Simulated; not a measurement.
# 1T-CrS₂ under MoGe₂N₄: electron bands by spin

1T-CrS₂ under MoGe₂N₄; a = 3.041 Å in the plane. Calculated with the PBE+U functional (a plane-wave cutoff of 420 eV and 18 × 18 × 1 k-points). The cell of 10 atoms carries a moment of 2.57 μB. Zero is the Fermi level, the same for both spins.

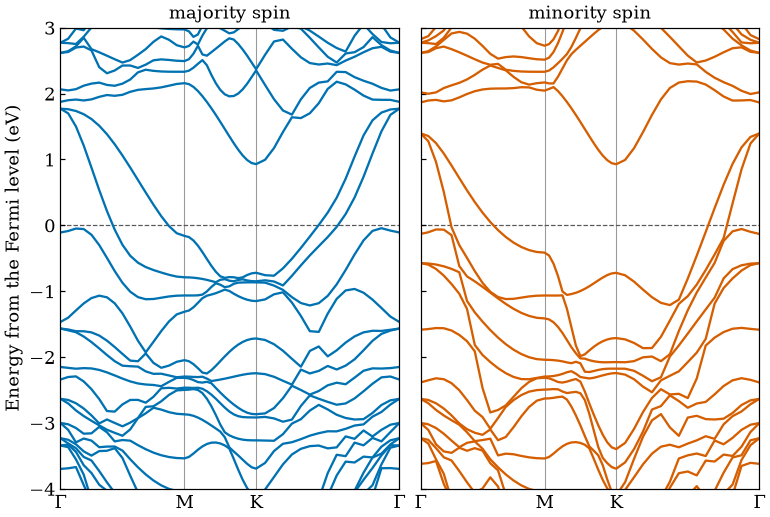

Two majority bands cross the Fermi level. Two minority bands cross the Fermi level. The bands are those of this one magnetic state; whether another order of the moments lies lower isn't tested here. The run leaves out spin–orbit coupling, which splits some of these bands by up to a few tenths of an eV.

Measured cost: 100 s on 4 threads of Arm Neoverse V2, shared host (SCF, bands and DOS, PBE+U-D3(BJ), spin-polarised, CrGe2MoS2N4, 10 atoms, k-mesh 18×18×1, cutoff 420 eV).
